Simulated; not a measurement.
# The potential across four layers of honeycomb ZnO

Four layers of honeycomb ZnO between vacuum on both sides (PBE-D3(BJ), 18 × 18 k-points in the plane). The curve is the electrostatic potential energy of an electron, averaged over planes parallel to the surface; zero is the valence edge.

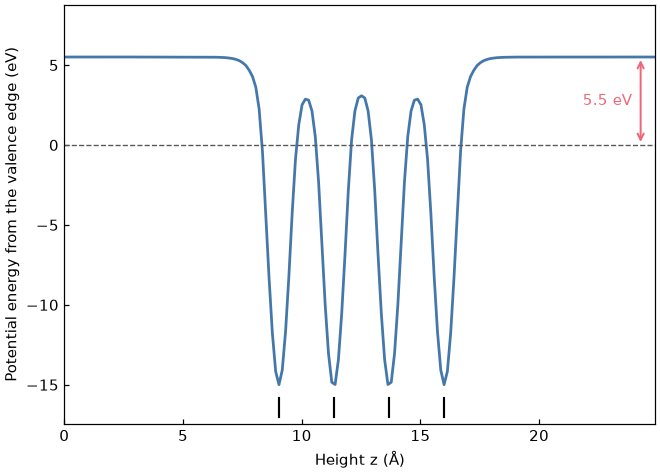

Away from the layers the potential is flat, and its height above the valence edge is the ionisation energy: 5.5 eV on both faces. The ticks at the foot mark the four atomic layers, 7.0 Å from the first to the last. Near the atoms the curve depends on how their cores are smoothed; only its flat parts count here. PBE puts the valence edge too high as a rule, so measured ionisation energies tend to be larger. Whether such a sheet can be made isn't tested here.

Unless a measurement is named, the values are calculated.

Measured cost: 22 s on 4 threads of Intel Xeon Platinum 8488C (Sapphire Rapids), shared host (SCF, bands and DOS, PBE-D3(BJ), ZnO, 8 atoms, k-mesh 18×18×1, cutoff 420 eV).
